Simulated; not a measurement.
# ZrTi4: one candidate of a structure search, part 3 of 3

Aim: relax a trial structure of ZrTi4 and see where it ends.

DFT PBE, scalar-relativistic, plane waves, PAW. The steps go on from the part before.

**4. Spin check on a coarse mesh**

The input, input.yaml:

```yaml
crystal:
  lattice:
    - [4.7502021327, 0.0, 0.0]
    - [0.0, 4.7502021327, 0.0]
    - [0.0, 0.0, 4.7502021327]
  atoms:
    - { symbol: Zr, position: [0.5, 0.5, 0.5], spin: 1.0 }
    - { symbol: Ti, position: [0.0, 0.5, 0.5], spin: 1.0 }
    - { symbol: Ti, position: [0.5, 0.0, 0.5], spin: 1.0 }
    - { symbol: Ti, position: [0.5, 0.5, 0.0], spin: 1.0 }
    - { symbol: Ti, position: [0.0, 0.0, 0.0], spin: 1.0 }
basis:
  ecutwfc: 420
kpoints:
  mp_grid: { grid: [4, 4, 4] }
hamiltonian:
  xc: pbe
scf:
  occupations: { method: gaussian, width: 0.1 }
  lower_state_search: "off"
output:
  forces: true
  stress: true
  eigenvalues: true
  populations: true
magnetization:
  spin_polarized: true
```

The run is started by

```
> dft run input.yaml --threads 1 --pin off --max-ram 2048MiB --backend cpu --events-out ev --progress --plain --runs-dir out
```

What it wrote, cut to the lines that bear on the results:

```text
[...]
SCF converged after 22 iterations
Magnetization: 0.0000 μB (30.0000 up, 30.0000 down)
Absolute magnetization: 0.0001 μB (∫|ρ↑−ρ↓|, with the PAW one-centre terms)
Spin contamination: 0.0000 ħ² per cell (⟨S²⟩ above its minimum at these occupations)
[...]
        0.000000       0.301477       0.000000
        0.000000       0.000000       0.301477
  P = ⅓ Tr σ = 0.3015 GPa (3.015 kbar)
--- Band table (eV; the first three rows and the last of 20) ---
[...]
--- Löwdin populations: 5 sites ---
  site symbol       q [e]    m [muB]
     0     Zr     12.7746    -0.0000
     1     Ti     11.6946    -0.0000
     2     Ti     11.6946    -0.0000
     3     Ti     11.6946    -0.0000
     4     Ti     11.6211     0.0001
  spilling = 0.008674 (of n_electrons = 60.000000)
```

Wall time 13 s (1 thread of Arm Neoverse V1, shared host); peak memory 0.4 GiB.

By site:

```csv
atom,Löwdin electrons
Zr1,12.77
Ti2,11.69
Ti3,11.69
Ti4,11.69
Ti5,11.62
```

The Löwdin counts miss 0.52 of the 60 electrons, which the atomic orbitals do not span, so they are no charges.

The same cell is solved with trial moments on Ti and Zr. The largest site moment that stays is 0.00 μB and the cell's total 0.00 μB. The workflow keeps spin only above 0.25 μB on a site, so the next run goes without spin.

**5. Final relaxation**

The end of the coarse run is made exact in the group found at a tolerance of 0.06 Å and reduced to its primitive cell.

The input, input.yaml:

```yaml
crystal:
  lattice:
    - [4.7502021327, 0.0, 0.0]
    - [0.0, 4.7502021327, 0.0]
    - [0.0, 0.0, 4.7502021327]
  atoms:
    - { symbol: Zr, position: [0.5, 0.5, 0.5] }
    - { symbol: Ti, position: [0.0, 0.5, 0.5] }
    - { symbol: Ti, position: [0.5, 0.0, 0.5] }
    - { symbol: Ti, position: [0.5, 0.5, 0.0] }
    - { symbol: Ti, position: [0.0, 0.0, 0.0] }
basis:
  ecutwfc: 420
kpoints:
  mp_grid: { grid: [8, 8, 8] }
hamiltonian:
  xc: pbe
scf:
  occupations: { method: gaussian, width: 0.1 }
output:
  forces: true
  stress: true
  eigenvalues: true
  write_density: true
  write_potential: true
  elf: true
  volumetric_format: npy
relax:
  adjacent_minimum: "off"
  f_tol: 0.01
  max_steps: 80
  cell: { stress_tol: 0.05 }
```

The run is started by

```
> dft run input.yaml --threads 1 --pin off --max-ram 2048MiB --backend cpu --events-out ev --progress --plain --runs-dir out
```

What it wrote, cut to the lines that bear on the results:

```text
Warning: RAYON_NUM_THREADS=1 ignored (pool sized by the plan → 1); use --threads N
[...]
Pseudopotentials: kind: paw
Pseudopotential: Zr, paw, valence charge 12, recommended cutoff 420 eV (normal), Zr.paw
Pseudopotential: Ti, paw, valence charge 12, recommended cutoff 420 eV (normal), Ti.paw
Functional definition: PBE
[...]
Crystal: 5 atoms, lattice volume = 107.186 Å³
[...]
  cell:  # Å, volume = 106.5920 Å³
    - [4.74141709613813, -1.1234591342258874e-34, 2.0864241064195054e-34]
    - [-1.1234591342258874e-34, 4.74141709613813, 0.0]
    - [2.246918268451775e-34, 0.0, 4.74141709613813]
  atoms:
    - { symbol: Zr, position: [0.5, 0.5, 0.5] }
    - { symbol: Ti, position: [1.081177819687661e-35, 0.5, 0.5] }
    - { symbol: Ti, position: [0.5, -6.75736137336485e-36, 0.5] }
    - { symbol: Ti, position: [0.5, 0.5, 2.0272084119450138e-36] }
    - { symbol: Ti, position: [-7.027655828013126e-35, 4.0544168239300105e-35, 5.4058890986245225e-36] }
```

Wall time 36 s (1 thread of Arm Neoverse V1, shared host); peak memory 0.43 GiB.

Step by step:

```
step  E - E(step 1) (eV/cell)  largest force component (eV/Å)  pressure (GPa)  volume (Å³)
   1                   0.0000                          0.0000           -0.39       107.19
   2                  -0.0008                          0.0000           -0.06       106.68
   3                  -0.0008                          0.0000            0.00       106.59
   4                  -0.0007                          0.0000            0.00       106.59
```

Step 1 is the start. Step 4 repeats the geometry before it on a plane-wave basis chosen anew for that cell, so its energy need not be comparable with the rows above.

|  | before | after | change |
| --- | --- | --- | --- |
| a (Å) | 4.750 | 4.741 | -0.2 % |
| b (Å) | 4.750 | 4.741 | -0.2 % |
| c (Å) | 4.750 | 4.741 | -0.2 % |
| volume (Å³/atom) | 21.44 | 21.32 | -0.6 % |
| shortest distance (Å) | 2.375 | 2.371 | -0.2 % |
| space group (0.01 Å) | Pm-3m | Pm-3m | same |

Forces and stress were held to the start's 48 operations: a distortion of lower symmetry was not tested.

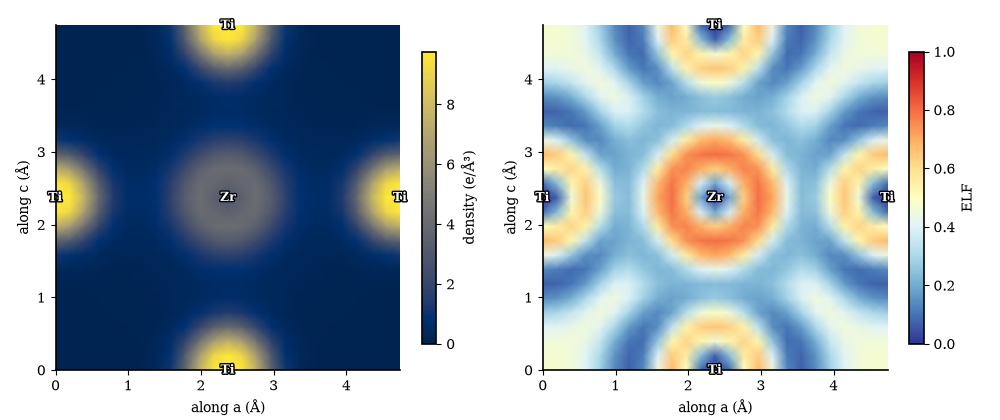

Density (left) and ELF (right) in a lattice plane of the grid's cell (edges 4.74 and 4.74 Å, at 0.500 of the third edge), which holds Zr and Ti. Only atoms in the plane are labelled. Both are smooth fields of the valence electrons: close to the nuclei they are not physical.

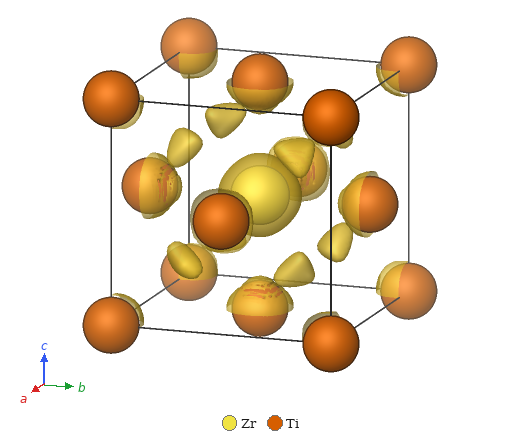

Surface of ELF = 0.61, drawn in one cell.

Outside the cores ELF peaks at 0.67 between the atoms, 2.1 Å from Ti.

**6. Summary of results**

What follows sums up all 3 parts. Changes of volume or cell count from the first structure of part 1.

```
                              quantity                                                                      value
symmetry at the end (tolerance 0.05 Å)                                                space group Pm-3m (No. 221)
                     conventional cell  a = 4.741 Å, b = 4.741 Å, c = 4.741 Å, α = 90.00°, β = 90.00°, γ = 90.00°
                                volume                                                              21.32 Å³/atom
              energy over the elements                                                              +1.13 eV/atom
                       gap on the mesh                                                               none (metal)
```

What this shows: The space group Pm-3m (No. 221) is kept, and the volume per atom grows by 22.3 % from the first guess. With a positive formation energy it can't be a ground state. No finished test with a distortion of lower symmetry is shown, so the end may be a saddle point. Other magnetic orders were not searched.
